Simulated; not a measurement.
**A Mg vacancy in rutile MgF2, 71 atoms, charge −2**

Wanted: path and barrier of the jump (PBEsol and HSE06).

All numbers are computed with an electronic-structure code (PAW, plane waves).

## Step 1: The starting cell

71 atoms (23 Mg, 48 F); a = 9.277 Å, b = 9.277 Å, c = 9.187 Å, α = 90.00°, β = 90.00°, γ = 90.00°. All atoms were shaken off their sites by about 0.02 Å along each axis. Defect site 1: (0.500, 0.500, 0.333).

Plan of the steps: (2) PBEsol relaxation at the single k point (¼, ¼, ¼), on 1 × NVIDIA GB200 with 8 threads of Arm Neoverse-V2; (3) HSE06 single point at the single k point (¼, ¼, ¼), on 1 × NVIDIA GB200 with 8 threads of Arm Neoverse-V2; (4) PBEsol band at the single k point (¼, ¼, ¼), on 1 × NVIDIA GB200 with 8 threads of Arm Neoverse-V2.

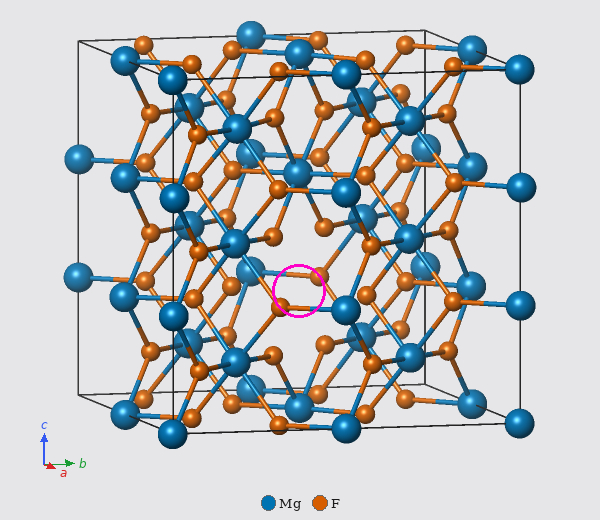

The starting cell, seen slightly off an axis (magnesium blue, fluorine orange). Rings mark the defect. Atoms on faces are repeated.

## Step 2: Relaxation of the positions (PBEsol)

in.yaml reads:

```yaml
crystal:
  lattice:
    - [9.277031, 0.000000, 0.000000]
    - [0.000000, 9.277031, 0.000000]
    - [0.000000, 0.000000, 9.187052]
  atoms:
    - { symbol: Mg, position: [0.995074, 0.999427, 0.998604] }
    - { symbol: Mg, position: [0.000041, 0.001194, 0.332034] }
    - { symbol: Mg, position: [0.004053, 0.002416, 0.666048] }
    - { symbol: Mg, position: [0.000870, 0.498727, 0.000084] }
    - { symbol: Mg, position: [0.997575, 0.498489, 0.333626] }
    - { symbol: Mg, position: [0.997609, 0.498797, 0.665875] }
    - { symbol: Mg, position: [0.500860, 0.998888, 0.998887] }
    - { symbol: Mg, position: [0.499130, 0.996300, 0.331387] }
    - { symbol: Mg, position: [0.499151, 0.999838, 0.668076] }
    - { symbol: Mg, position: [0.504049, 0.499994, 0.003727] }
    - { symbol: Mg, position: [0.498443, 0.497553, 0.665815] }
    - { symbol: Mg, position: [0.249534, 0.248694, 0.165746] }
    - { symbol: Mg, position: [0.251603, 0.252336, 0.498279] }
    - { symbol: Mg, position: [0.251841, 0.251532, 0.831116] }
    - { symbol: Mg, position: [0.249322, 0.748443, 0.168203] }
    - { symbol: Mg, position: [0.249902, 0.752563, 0.502267] }
    - { symbol: Mg, position: [0.253028, 0.748038, 0.832498] }
    - { symbol: Mg, position: [0.754862, 0.247344, 0.167606] }
    - { symbol: Mg, position: [0.746673, 0.247682, 0.501882] }
    - { symbol: Mg, position: [0.749634, 0.252899, 0.826767] }
    - { symbol: Mg, position: [0.749361, 0.752587, 0.164938] }
    - { symbol: Mg, position: [0.748462, 0.748624, 0.500779] }
    - { symbol: Mg, position: [0.750533, 0.750904, 0.834129] }
    - { symbol: F, position: [0.147505, 0.148664, 0.999335] }
    - { symbol: F, position: [0.149307, 0.153129, 0.333309] }
    - { symbol: F, position: [0.155627, 0.152027, 0.668132] }
    - { symbol: F, position: [0.153617, 0.650695, 0.998611] }
    - { symbol: F, position: [0.156814, 0.652918, 0.331683] }
    - { symbol: F, position: [0.155725, 0.653432, 0.668453] }
    - { symbol: F, position: [0.651705, 0.149375, 0.000996] }
    - { symbol: F, position: [0.650005, 0.155557, 0.338222] }
    - { symbol: F, position: [0.654421, 0.153113, 0.669528] }
    - { symbol: F, position: [0.650573, 0.649924, 0.997568] }
    - { symbol: F, position: [0.647289, 0.654247, 0.332385] }
    - { symbol: F, position: [0.650689, 0.651141, 0.671357] }
    - { symbol: F, position: [0.349540, 0.348967, 0.001748] }
    - { symbol: F, position: [0.344472, 0.348073, 0.334038] }
    - { symbol: F, position: [0.357226, 0.348986, 0.663210] }
    - { symbol: F, position: [0.347006, 0.849075, 0.000537] }
    - { symbol: F, position: [0.349150, 0.850444, 0.332813] }
    - { symbol: F, position: [0.345969, 0.849632, 0.666609] }
    - { symbol: F, position: [0.846576, 0.347544, 0.996543] }
    - { symbol: F, position: [0.848204, 0.350549, 0.330129] }
    - { symbol: F, position: [0.849651, 0.344789, 0.663315] }
    - { symbol: F, position: [0.848802, 0.849874, 0.995247] }
    - { symbol: F, position: [0.849559, 0.849414, 0.331580] }
    - { symbol: F, position: [0.849137, 0.853235, 0.667730] }
    - { symbol: F, position: [0.100716, 0.401889, 0.164716] }
    - { symbol: F, position: [0.100557, 0.400345, 0.497860] }
    - { symbol: F, position: [0.099626, 0.399690, 0.832223] }
    - { symbol: F, position: [0.096264, 0.902090, 0.166920] }
    - { symbol: F, position: [0.094413, 0.899860, 0.500844] }
    - { symbol: F, position: [0.094442, 0.903683, 0.834260] }
    - { symbol: F, position: [0.592880, 0.400058, 0.164006] }
    - { symbol: F, position: [0.597703, 0.398633, 0.500074] }
    - { symbol: F, position: [0.596671, 0.402582, 0.836103] }
    - { symbol: F, position: [0.602670, 0.901593, 0.163294] }
    - { symbol: F, position: [0.596766, 0.904836, 0.502509] }
    - { symbol: F, position: [0.597478, 0.899403, 0.832805] }
    - { symbol: F, position: [0.403084, 0.098716, 0.163962] }
    - { symbol: F, position: [0.401346, 0.099378, 0.498528] }
    - { symbol: F, position: [0.398113, 0.100107, 0.835464] }
    - { symbol: F, position: [0.405763, 0.600750, 0.167993] }
    - { symbol: F, position: [0.405273, 0.598499, 0.499826] }
    - { symbol: F, position: [0.404222, 0.598888, 0.829696] }
    - { symbol: F, position: [0.905043, 0.101540, 0.163746] }
    - { symbol: F, position: [0.903352, 0.100317, 0.500957] }
    - { symbol: F, position: [0.896309, 0.098227, 0.830519] }
    - { symbol: F, position: [0.898646, 0.601999, 0.167888] }
    - { symbol: F, position: [0.900002, 0.597966, 0.502101] }
    - { symbol: F, position: [0.902683, 0.598752, 0.836822] }
  symmetry: { detect: false }
kpoints:
  mp_grid: { grid: [1, 1, 1], shift: [0.25, 0.25, 0.25] }
hamiltonian:
  xc: pbesol
total_charge: -2
scf:
  occupations: { method: fermi_dirac, width: 0.01 }
relax:
  f_tol: 0.03
  max_steps: 80
  escape_saddle: false
  adjacent_minimum: "off"
output:
  forces: true
  eigenvalues: true
  populations: true
  charged_corrections: { epsilon: 5.2 }
```

The run is started by

```sh
dft run in.yaml --threads 8 --pin off --max-ram 118750MiB --runs-dir r --events-out ev --progress --plain --backend cuda --devices 0, --max-vram 170GiB
```

The log of this run was not kept. Its report gave:

| item | value |
| --- | --- |
| plane waves | 15451 |
| k points | 1 |
| bands | 355 |
| electrons | 568 |
| SCF iterations of the last step | 6 |
| free energy (eV) | -82500.9219 |
| E at zero smearing (eV) | -82500.9219 |
| Fermi energy (eV) | 6.079 |
| largest force (eV/Å) | 0.003 on atom 63 |
| monopole term (eV) | 1.699 |

Wall time 3.3 s (1 × NVIDIA GB200 with 8 threads of Arm Neoverse-V2, shared host); peak host memory 1.8 GiB.

Recorded steps of the relaxation:

| accepted step | energy change (eV) | largest force component (eV/Å) | SCF cycles |
| --- | --- | --- | --- |
| 1 | 0.000 | 2.168 | 7 |
| 2 | -1.533 | 1.475 | 5 |
| 3 | -2.243 | 0.047 | 5 |
| 4 | -2.243 | 0.046 | 4 |
| 5 | -2.246 | 0.003 | 6 |

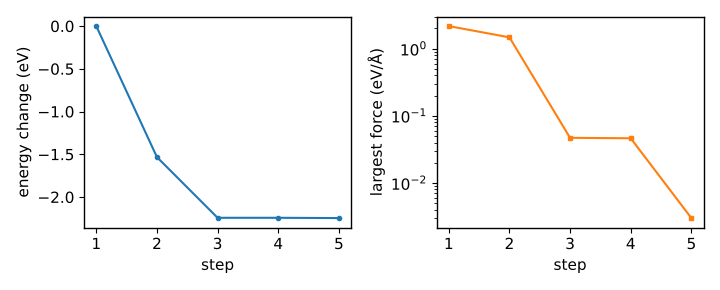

Energy and largest force component along the relaxation.

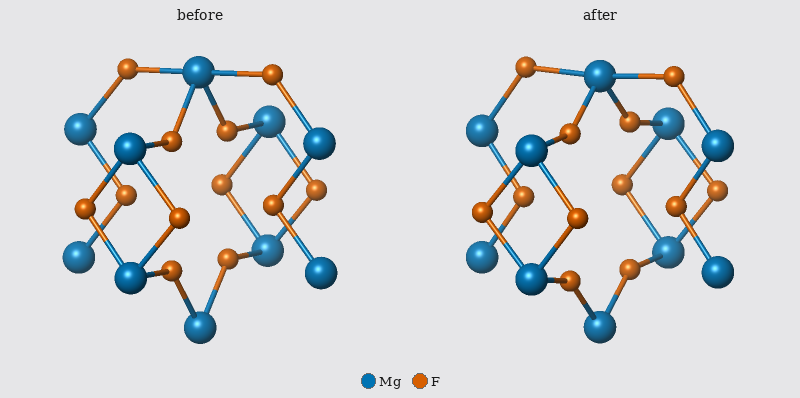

The atoms within about 4 Å of the defect, before and after.

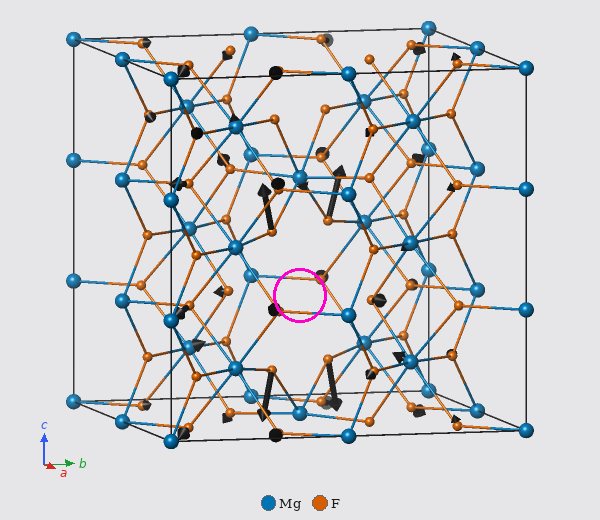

The relaxed cell; black arrows show the larger shifts of the atoms, drawn 6 times longer.

Neighbours of the vacant site, before and after:

| atom | before (Å) | after (Å) | own shift (Å) |
| --- | --- | --- | --- |
| F37 | 2.017 | 2.077 | 0.064 |
| F34 | 1.979 | 2.081 | 0.113 |
| F55 | 2.013 | 2.259 | 0.252 |
| F64 | 1.987 | 2.261 | 0.275 |
| F54 | 2.005 | 2.263 | 0.263 |
| F63 | 1.986 | 2.266 | 0.285 |
| Mg11 | 3.055 | 2.988 | 0.072 |
| Mg10 | 3.028 | 2.995 | 0.050 |

Spacing of the frontier levels at the single k point (¼, ¼, ¼): 6.80 eV (2.681 to 9.477 eV).

[end of part 1 of 3]
